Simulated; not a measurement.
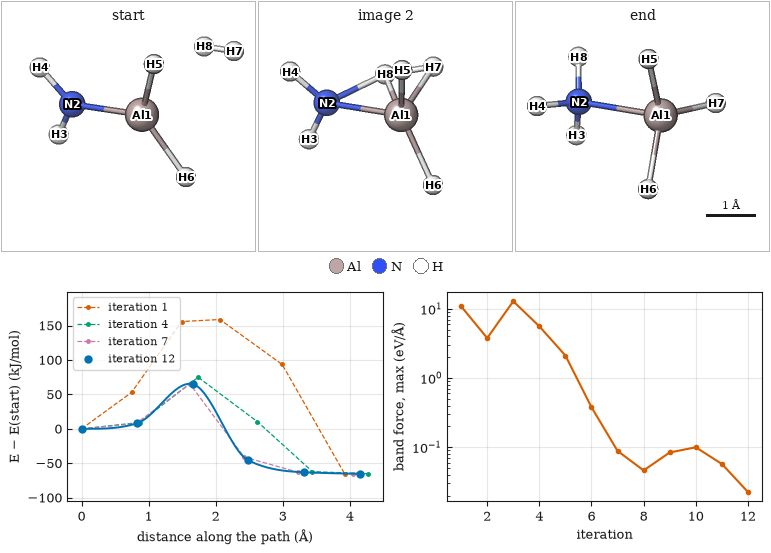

A nudged-elastic-band calculation for AlNH6, made up at the start of AlNH4 and H2. Images are numbered from 0 (start) to 5 (end). The plot follows the band through its iterations. A ball-and-stick model, seen from a free direction.

The calculation used an electronic-structure code, RKS PBE0/def2-SVP.

The input:
```yaml
crystal:
  periodic: [false, false, false]
  atoms:
    - { symbol: Al, position_ang: [0.002793, -0.097088, 0.378108] }
    - { symbol: "N", position_ang: [0.052745, -0.470209, 2.114177] }
    - { symbol: H, position_ang: [-0.754626, -0.694509, 2.684846] }
    - { symbol: H, position_ang: [0.893803, -0.500455, 2.679367] }
    - { symbol: H, position_ang: [1.379234, 0.170012, -0.367872] }
    - { symbol: H, position_ang: [-1.402876, -0.155539, -0.358176] }
    - { symbol: H, position_ang: [-0.303537, 2.513711, 0.294987] }
    - { symbol: H, position_ang: [-0.282736, 2.357279, 1.040964] }
basis:
  gaussian: { orbitals: def2-SVP }
hamiltonian:
  xc: pbe0
neb:
  order_check: false
  images: 4
  f_tol: 0.03
  max_iterations: 60
  climbing: false
  final_atoms:
    - { symbol: Al, position_ang: [-0.16296055, 0.50387521, -0.01219335] }
    - { symbol: "N", position_ang: [0.05004003, 0.28602753, 2.04136692] }
    - { symbol: H, position_ang: [-0.85494762, 0.28709106, 2.51451393] }
    - { symbol: H, position_ang: [0.51617185, -0.5909738, 2.27895927] }
    - { symbol: H, position_ang: [1.38225894, 0.40555647, -0.44298078] }
    - { symbol: H, position_ang: [-1.09922005, -0.76784733, -0.31070874] }
    - { symbol: H, position_ang: [-0.85086291, 1.95594426, -0.04620274] }
    - { symbol: H, position_ang: [0.60432031, 1.04352861, 2.44364649] }
  initial_path:
    images:
      - { positions_ang: [[0.002793, -0.097088, 0.378108], [0.052745, -0.470209, 2.114177], [-0.754626, -0.694509, 2.684846], [0.893803, -0.500455, 2.679367], [1.379234, 0.170012, -0.367872], [-1.402876, -0.155539, -0.358176], [-0.303537, 2.513711, 0.294987], [-0.282736, 2.357279, 1.040964]] }
      - { positions_ang: [[-0.0010911, -0.0322656, 0.21804134], [0.03660471, -0.3110008, 2.16599087], [-0.79621605, -0.56876372, 2.71630071], [0.89324476, -0.23158413, 2.7204064], [1.36249194, 0.15000959, -0.54537948], [-1.38751948, -0.05164846, -0.53073354], [-0.27967293, 2.21808353, 0.44541202], [-0.24304185, 1.95037159, 1.27636267]] }
      - { positions_ang: [[-0.0049752, 0.0325568, 0.05797469], [0.02046442, -0.15179259, 2.21780475], [-0.83780611, -0.44301844, 2.74775542], [0.89268652, 0.03728674, 2.76144581], [1.34574988, 0.13000718, -0.72288695], [-1.37216296, 0.05224207, -0.70329108], [-0.25580885, 1.92245606, 0.59583704], [-0.2033477, 1.54346417, 1.51176134]] }
      - { positions_ang: [[-0.03812591, 0.15274944, -0.02008558], [0.01992342, -0.00054529, 2.20324273], [-0.85787043, -0.24669843, 2.713689], [0.81716029, 0.01918298, 2.68136426], [1.34635487, 0.17711608, -0.73790871], [-1.31143177, -0.07021959, -0.69379763], [-0.36527404, 1.81090271, 0.5275991], [-0.02593644, 1.2807141, 1.79229783]] }
      - { positions_ang: [[-0.10054323, 0.32831232, -0.01613947], [0.03498173, 0.14274112, 2.12230483], [-0.85640903, 0.02019632, 2.61410146], [0.66666607, -0.28589541, 2.48016177], [1.3643069, 0.29133627, -0.59044475], [-1.20532591, -0.41903346, -0.50225319], [-0.60806847, 1.88342349, 0.24069818], [0.28919194, 1.16212135, 2.11797216]] }
      - { positions_ang: [[-0.16296055, 0.50387521, -0.01219335], [0.05004003, 0.28602753, 2.04136692], [-0.85494762, 0.28709106, 2.51451393], [0.51617185, -0.5909738, 2.27895927], [1.38225894, 0.40555647, -0.44298078], [-1.09922005, -0.76784733, -0.31070874], [-0.85086291, 1.95594426, -0.04620274], [0.60432031, 1.04352861, 2.44364649]] }
```

Run as
```bash
dft run input.yaml --threads 1 --pin off --max-ram 2048MiB --backend cpu --events-out ev --progress --plain --runs-dir out
```

How did the profile develop, and is the result final?

Answer. The run is converged, with reservations. The band converged in 12 iterations. The largest component of the band force went from 11 to 0.023 eV/Å. No image climbed, so unless symmetry puts the highest image on the saddle point, the true maximum along this path can be higher. The first iteration put the highest image at 158.8 kJ/mol. The highest point, image 2, lies 64.9 kJ/mol above the start and 130.1 kJ/mol above the end; the end is at −65.2 kJ/mol relative to the start.

Limits of the set-up: the start holds two separate molecules, 2.6 Å apart at their closest, whose relative position is a soft coordinate and is computed without a dispersion correction.

The run took 38 s on 1 thread of Intel(R) Xeon(R) 6975P-C (Granite Rapids), with other jobs on the host, peak memory 0.13 GiB.
